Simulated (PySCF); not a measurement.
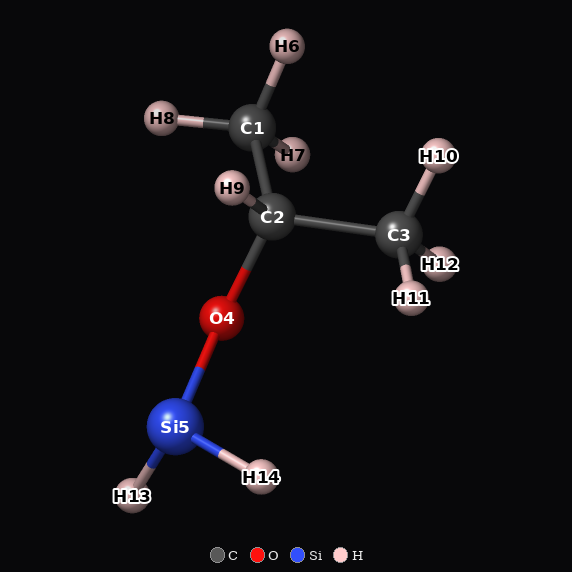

State: neutral, doublet. Computed geometry: GFN2-xTB optimisation. No frequency run is at hand to confirm it as a minimum. Level of theory: UKS B3LYP, pcH-1 on C H O Si, non-relativistic (PySCF 2.14.0).

Give the isotropic hyperfine couplings (Fermi-contact term alone) of C1, C2, C3, O4, Si5, H6, H7, H8, H9, H10, H11, H12, H13, H14.

```csv
atom,isotope,a_iso (MHz)
C1,13C,−0.5
C2,13C,1.6
C3,13C,1.8
O4,17O,−14.8
Si5,29Si,−501.6
H6,1H,−0.5
H7,1H,0.0
H8,1H,−0.1
H9,1H,5.8
H10,1H,−0.1
H11,1H,−0.1
H12,1H,−0.2
H13,1H,71.4
H14,1H,111.3
```

The geometry is semi-empirical. Around Si such bond lengths and angles can be off by a tenth of an ångström or more and by several degrees, and values that hang on the shape move with them.

Time and hardware: the PySCF run behind this (14 atoms in its input) took 44 s (wall time) on one thread of Arm Neoverse V1, with a peak memory of 0.86 GiB. The host was shared, so the time is rough.
